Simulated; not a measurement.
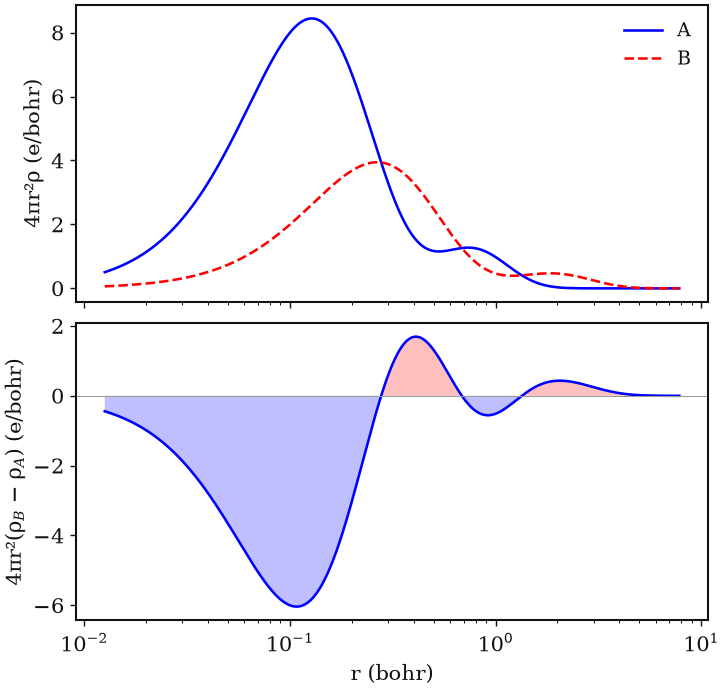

Two nuclei with the same 3 electrons, [He] 2s1 (high spin), were computed: Be⁺; O⁵⁺. Method: non-relativistic Kohn-Sham, LB94 model potential, spin-polarised, spherical densities, point nucleus; computed with the in-house radial solver.

The plot shows both radial densities and the radial density of run B less that of run A; on the logarithmic r axis, areas aren't charges.

### Which run is A and which is B? Where does the charge move?

A is O⁵⁺; B is Be⁺. B holds 1.2 electrons more than A where the difference is positive (most at r = 0.41 bohr) and 1.2 electrons fewer where it is negative (most at r = 0.11 bohr), with no net change. The larger nuclear charge draws every shell in.

Of two timed runs behind this, the shorter took 0.7 s of wall time and the longer 0.78 s, on one thread (processor not recorded).
